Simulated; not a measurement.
C2H5NSi: geometry relaxation

C2H5NSi, SMILES C[SiH2]C#N, computed with PBE/def2-SVP, RKS.

The geometry comes from this level: PBE0-D4/def2-TZVP. Figures and captions count atoms from 1; the log counts them from 0 in places.

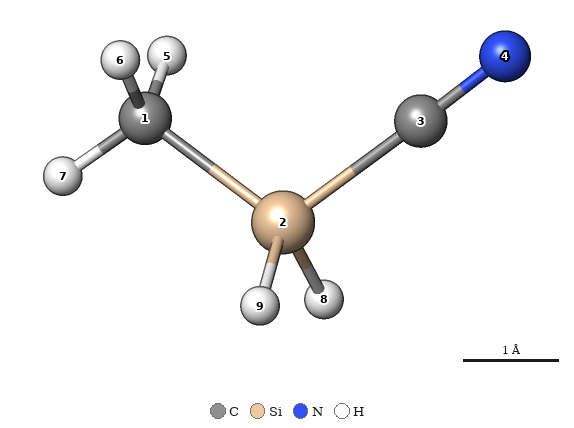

Fig. 1: The starting structure (ball-and-stick view, seen at a tilt; atoms are numbered from 1 in the order of the input). Bond lengths as drawn: C–H 1.09 Å, C–N 1.15 Å, C–Si 1.86 Å and H–Si 1.48 Å.

## Input
```yaml
crystal:
  periodic: [false, false, false]
  atoms:
    - {symbol: C, position_ang: [-0.672000, 0.931100, -0.497500]}
    - {symbol: Si, position_ang: [-0.146800, -0.554600, 0.488300]}
    - {symbol: C, position_ang: [1.638300, -0.910100, 0.129800]}
    - {symbol: N, position_ang: [2.747300, -1.112400, -0.107600]}
    - {symbol: H, position_ang: [-0.554100, 0.746100, -1.566800]}
    - {symbol: H, position_ang: [-0.072800, 1.803400, -0.229800]}
    - {symbol: H, position_ang: [-1.721900, 1.160400, -0.300900]}
    - {symbol: H, position_ang: [-0.893300, -1.779400, 0.117000]}
    - {symbol: H, position_ang: [-0.236400, -0.330800, 1.950300]}
basis:
  gaussian:
    orbitals: def2-SVP
output:
  orbitals: {seedname: orbitals}
hamiltonian:
  xc: {name: PBE}
relax:
  f_tol: 0.002
```

Launched with:
```bash
dft run molecule.yaml --threads 1 --pin off --max-ram 3480MiB --events-out events.jsonl --progress --plain --runs-dir runs
```

## The program's output
```
The last accepted step is kept in runs//last_step.txt (removed where the run ends without a failure and the disk answers)
Functional definition: PBE
  name "PBE"
  parameter kappa = 0.804
  parameter beta = 0.06672455060314922
  exchange = pbe_x(kappa = kappa, mu = beta*pi^2/3)
  correlation = pbe_c(beta = beta)
974 factors; their error is unknown
mean field evaluation 1: about -11499.4961 eV, gradient 6.2e1 eV
mean field evaluation 2: about -11481.7795 eV, gradient 1.0e2 eV
mean field evaluation 4: about -11508.7324 eV, gradient 6.3e0 eV
mean field evaluation 8: about -11508.8456 eV, gradient 1.3e-1 eV
mean field evaluation 16: about -11508.7885 eV, gradient 6.8e-5 eV
mean field -11508.78847119 eV, -422.9401753791 hartree, gradient 4.9e-5 eV, S^2 0.000000; 0 other end points of the search recorded, 0 dependent functions left out
the calculation of the forces begins
reference -11508.78850287 eV, -422.9401765434 hartree; 19, 19 occupied and 66, 66 virtual orbitals, 974 factors
relax step   1: F+E_penalty+E_count = -11508.78847119 eV  Δ(F+E_penalty+E_count) = +0.000e0 eV  max|allowed force component| = 2.559e0 eV/Å  Δτ_max = 0.0000 Å  (26 SCF iters, accepted)
these checks for a lower state are left out or cut short: starts, cluster_reference, orbital_swaps, neighbouring_geometries, increment
974 factors; their error is unknown
mean field -11508.84178654 eV, -422.9421346821 hartree, gradient 9.9e-6 eV, S^2 0.000000; 0 other end points of the search recorded, 0 dependent functions left out
the calculation of the forces begins
reference -11508.84181836 eV, -422.9421358517 hartree; 19, 19 occupied and 66, 66 virtual orbitals, 974 factors
relax step   2: F+E_penalty+E_count = -11508.84178654 eV  Δ(F+E_penalty+E_count) = -5.332e-2 eV  max|allowed force component| = 2.205e-1 eV/Å  Δτ_max = 0.0397 Å  (30 SCF iters, accepted)
these checks for a lower state are left out or cut short: starts, cluster_reference, orbital_swaps, neighbouring_geometries, increment
974 factors; their error is unknown
mean field evaluation 32: about -11508.8446 eV, gradient 1.0e-5 eV
mean field -11508.84459099 eV, -422.9422377439 hartree, gradient 1.0e-5 eV, S^2 0.000000; 0 other end points of the search recorded, 0 dependent functions left out
the calculation of the forces begins
reference -11508.84462287 eV, -422.9422389153 hartree; 19, 19 occupied and 66, 66 virtual orbitals, 974 factors
relax step   3: F+E_penalty+E_count = -11508.84459099 eV  Δ(F+E_penalty+E_count) = -2.804e-3 eV  max|allowed force component| = 5.043e-2 eV/Å  Δτ_max = 0.0087 Å  (30 SCF iters, accepted)
these checks for a lower state are left out or cut short: starts, cluster_reference, orbital_swaps, neighbouring_geometries, increment
974 factors; their error is unknown
mean field -11508.84465511 eV, -422.9422401002 hartree, gradient 9.2e-6 eV, S^2 0.000000; 0 other end points of the search recorded, 0 dependent functions left out
the calculation of the forces begins
reference -11508.84468699 eV, -422.9422412719 hartree; 19, 19 occupied and 66, 66 virtual orbitals, 974 factors
relax step   4: F+E_penalty+E_count = -11508.84465511 eV  Δ(F+E_penalty+E_count) = -6.412e-5 eV  max|allowed force component| = 7.146e-3 eV/Å  Δτ_max = 0.0021 Å  (21 SCF iters, accepted)
these checks for a lower state are left out or cut short: starts, cluster_reference, orbital_swaps, neighbouring_geometries, increment
974 factors; their error is unknown
mean field -11508.84465846 eV, -422.9422402232 hartree, gradient 1.9e-5 eV, S^2 0.000000; 0 other end points of the search recorded, 0 dependent functions left out
the calculation of the forces begins
reference -11508.84469034 eV, -422.9422413948 hartree; 19, 19 occupied and 66, 66 virtual orbitals, 974 factors
relax step   5: F+E_penalty+E_count = -11508.84465846 eV  Δ(F+E_penalty+E_count) = -3.347e-6 eV  max|allowed force component| = 3.327e-3 eV/Å  Δτ_max = 0.0012 Å  (21 SCF iters, accepted)
these checks for a lower state are left out or cut short: starts, cluster_reference, orbital_swaps, neighbouring_geometries, increment
974 factors; their error is unknown
mean field -11508.84466140 eV, -422.9422403314 hartree, gradient 6.2e-5 eV, S^2 0.000000; 0 other end points of the search recorded, 0 dependent functions left out
the calculation of the forces begins
reference -11508.84469328 eV, -422.9422415031 hartree; 19, 19 occupied and 66, 66 virtual orbitals, 974 factors
relax step   6: F+E_penalty+E_count = -11508.84466140 eV  Δ(F+E_penalty+E_count) = -2.944e-6 eV  max|allowed force component| = 8.442e-4 eV/Å  Δτ_max = 0.0012 Å  (19 SCF iters, accepted)
974 factors; their error is unknown
mean field evaluation 64: about -11508.8447 eV, gradient 2.5e-3 eV
```

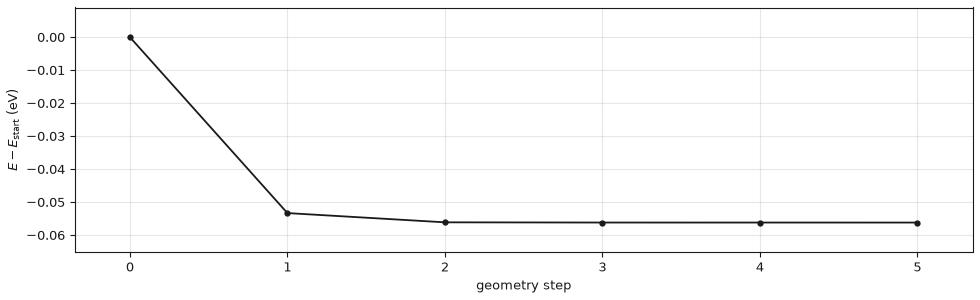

Fig. 2: Progress of the relaxation, step by step (the first geometry is step 0 here and step 1 in the log).

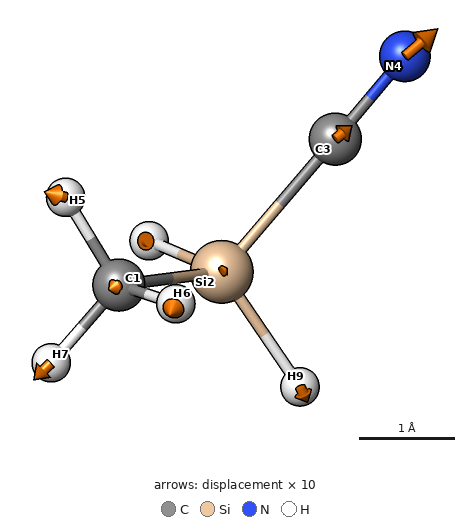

Fig. 3: The starting structure with the displacements as orange arrows, magnified 10 times (ball-and-stick view, seen at a tilt). The two geometries are laid on each other by the best rigid fit. The atom that moves furthest after the best rigid fit is N4 (0.048 Å). By element the largest moves are N 0.048 Å, H 0.029 Å, C 0.025 Å, Si 0.009 Å. Among the contacts that change: C1–Si2 1.859 → 1.881 Å, C3–N4 1.152 → 1.174 Å, Si2–H8 1.482 → 1.501 Å, C1–H5 1.092 → 1.108 Å. The energy falls by 0.056 eV in 5 geometry steps. The largest force component goes from 2.6 to 0.00084 eV/Å. (Atoms are counted from 1 in the order of the input.)

```
mean field -11508.84466140 eV, -422.9422403314 hartree, gradient 6.2e-5 eV, S^2 0.000000; 1 other end points of the search recorded, 0 dependent functions left out
the calculation of the forces begins
reference -11508.84469328 eV, -422.9422415031 hartree; 19, 19 occupied and 66, 66 virtual orbitals, 974 factors
Total energy: -11508.84469328 eV, -422.9422415031 hartree
Atom 0 at    -0.681323     0.942854    -0.503403 Å, force     0.000092    -0.000844     0.000621 eV/Å
Atom 1 at    -0.140308    -0.559878     0.490361 Å, force     0.000624     0.000354    -0.000500 eV/Å
Atom 2 at     1.659009    -0.923296     0.132497 Å, force    -0.000500     0.000210     0.000003 eV/Å
Atom 3 at     2.788822    -1.136160    -0.104320 Å, force     0.000353    -0.000269     0.000083 eV/Å
Atom 4 at    -0.565229     0.758108    -1.589672 Å, force    -0.000127     0.000528     0.000067 eV/Å
Atom 5 at    -0.077963     1.831534    -0.231754 Å, force    -0.000333     0.000138    -0.000395 eV/Å
Atom 6 at    -1.747624     1.168015    -0.298767 Å, force     0.000271     0.000038    -0.000155 eV/Å
Atom 7 at    -0.905695    -1.795985     0.117485 Å, force    -0.000189    -0.000043     0.000188 eV/Å
Atom 8 at    -0.241388    -0.331492     1.970373 Å, force    -0.000190    -0.000112     0.000087 eV/Å
Dipole moment:    -0.715153     0.292596     0.025137 e Å
```

## Trajectory as extended XYZ (Å, eV, eV/Å), 6 frames, from step=1 to step=6
```
9
Properties=species:S:1:pos:R:3:forces:R:3 step=1 energy=-11508.78847
C    -0.6720    0.9311   -0.4975    0.0124  -0.1276   0.0977
Si   -0.1468   -0.5546    0.4883    0.0969  -0.0473   0.0051
C     1.6383   -0.9101    0.1298   -2.2422   0.3980   0.4880
N     2.7473   -1.1124   -0.1076    2.5588  -0.4691  -0.5458
H    -0.5541    0.7461   -1.5668    0.0567  -0.0917  -0.5438
H    -0.0728    1.8034   -0.2298    0.3003   0.4443   0.1352
H    -1.7219    1.1604   -0.3009   -0.5289   0.1247   0.0916
H    -0.8933   -1.7794    0.1170   -0.2029  -0.2829  -0.0749
H    -0.2364   -0.3308    1.9503   -0.0512   0.0516   0.3468
9
Properties=species:S:1:pos:R:3:forces:R:3 step=2 energy=-11508.84179
C    -0.6793    0.9379   -0.5003    0.0050   0.0229  -0.0195
Si   -0.1410   -0.5568    0.4881   -0.0241  -0.0700   0.0645
C     1.6525   -0.9193    0.1318    0.2205  -0.0379  -0.0492
N     2.7833   -1.1292   -0.1075   -0.1063   0.0166   0.0250
H    -0.5619    0.7528   -1.5818    0.0135  -0.0189  -0.1485
H    -0.0759    1.8215   -0.2302    0.0782   0.1238   0.0324
H    -1.7407    1.1670   -0.2997   -0.1407   0.0233   0.0321
H    -0.9048   -1.7890    0.1189   -0.0443  -0.0766  -0.0271
H    -0.2439   -0.3314    1.9634   -0.0018   0.0167   0.0904
9
Properties=species:S:1:pos:R:3:forces:R:3 step=3 energy=-11508.84459
C    -0.6804    0.9415   -0.5027   -0.0064   0.0320  -0.0230
Si   -0.1408   -0.5596    0.4903   -0.0115  -0.0293   0.0273
C     1.6573   -0.9228    0.1328    0.0504  -0.0058  -0.0135
N     2.7874   -1.1330   -0.1061   -0.0272   0.0024   0.0079
H    -0.5640    0.7571   -1.5890   -0.0001  -0.0022  -0.0012
H    -0.0765    1.8301   -0.2318    0.0010   0.0005   0.0023
H    -1.7463    1.1685   -0.2992   -0.0057  -0.0010   0.0028
H    -0.9062   -1.7961    0.1180   -0.0002   0.0021  -0.0007
H    -0.2422   -0.3320    1.9706   -0.0004   0.0013  -0.0018
9
Properties=species:S:1:pos:R:3:forces:R:3 step=4 energy=-11508.84466
C    -0.6810    0.9424   -0.5032   -0.0003   0.0071  -0.0055
Si   -0.1405   -0.5601    0.4906   -0.0017  -0.0048   0.0044
C     1.6588   -0.9237    0.1329    0.0000   0.0036  -0.0029
N     2.7887   -1.1345   -0.1055   -0.0001  -0.0022   0.0018
H    -0.5648    0.7579   -1.5896    0.0000  -0.0011   0.0015
H    -0.0774    1.8312   -0.2320   -0.0003  -0.0017   0.0009
H    -1.7472    1.1685   -0.2991    0.0009  -0.0021   0.0013
H    -0.9063   -1.7962    0.1179    0.0010   0.0010  -0.0002
H    -0.2421   -0.3318    1.9707    0.0007   0.0002  -0.0013
9
Properties=species:S:1:pos:R:3:forces:R:3 step=5 energy=-11508.84466
C    -0.6809    0.9426   -0.5033   -0.0033   0.0030  -0.0012
Si   -0.1406   -0.5601    0.4906    0.0020  -0.0006  -0.0003
C     1.6587   -0.9228    0.1322   -0.0005  -0.0022   0.0019
N     2.7886   -1.1352   -0.1050    0.0006   0.0000  -0.0002
H    -0.5648    0.7579   -1.5897   -0.0002  -0.0004   0.0013
H    -0.0774    1.8312   -0.2319   -0.0006  -0.0012   0.0003
H    -1.7472    1.1680   -0.2988    0.0004   0.0007  -0.0007
H    -0.9062   -1.7962    0.1179    0.0008   0.0006  -0.0003
H    -0.2420   -0.3318    1.9707    0.0007   0.0002  -0.0008
9
Properties=species:S:1:pos:R:3:forces:R:3 step=6 energy=-11508.84466
C    -0.6813    0.9429   -0.5034    0.0001  -0.0008   0.0006
Si   -0.1403   -0.5599    0.4904    0.0006   0.0004  -0.0005
C     1.6590   -0.9233    0.1325   -0.0005   0.0002   0.0000
N     2.7888   -1.1362   -0.1043    0.0004  -0.0003   0.0001
H    -0.5652    0.7581   -1.5897   -0.0001   0.0005   0.0001
H    -0.0780    1.8315   -0.2318   -0.0003   0.0001  -0.0004
H    -1.7476    1.1680   -0.2988    0.0003   0.0000  -0.0002
H    -0.9057   -1.7960    0.1175   -0.0002   0.0000   0.0002
H    -0.2414   -0.3315    1.9704   -0.0002  -0.0001   0.0001
```

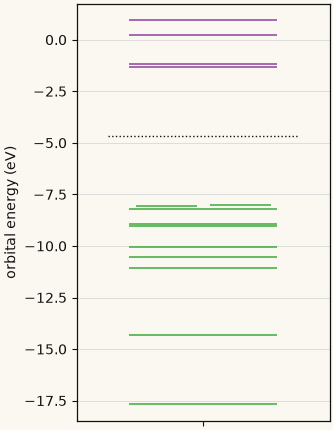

Fig. 4: Orbital energies near the frontier; the dotted line parts filled from empty levels, and levels within 0.02 eV of each other stand side by side. Highest filled −8.03 eV, lowest empty −1.33 eV, 6.70 eV apart.

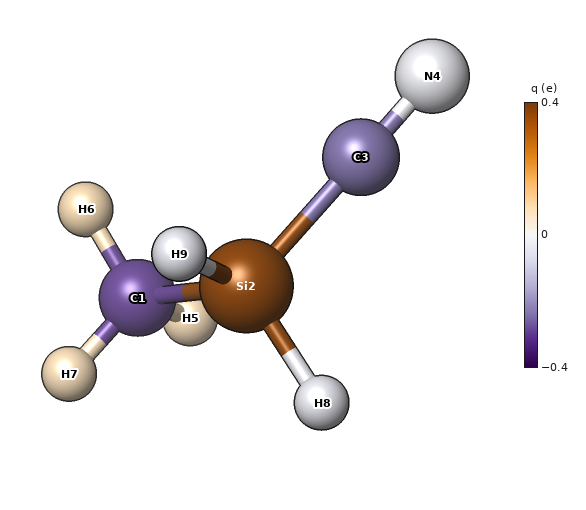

Fig. 5: Mulliken charges, as the colour of each atom (ball-and-stick view, seen at a tilt; atoms are numbered from 1 in the order of the input; Mulliken charges depend strongly on the basis). By element: C −0.29 to −0.24, Si +0.38, N −0.03 and H −0.03 to +0.09 e.

## Key numbers

- outcome: converged
- total energy: −422.942242 hartree
- basis functions: 85
- largest force: 0.001 eV/Å
- SCF solution under orbital rotations: stable
- HOMO: −8.03 eV
- LUMO: −1.33 eV
- dipole moment: 3.71 D
- hardware: 1 thread of Intel Xeon @ 2.50GHz (Skylake/Cascade Lake), 16 GiB of memory available, shared host
- wall time: 14 s
- peak memory: 0.14 GiB
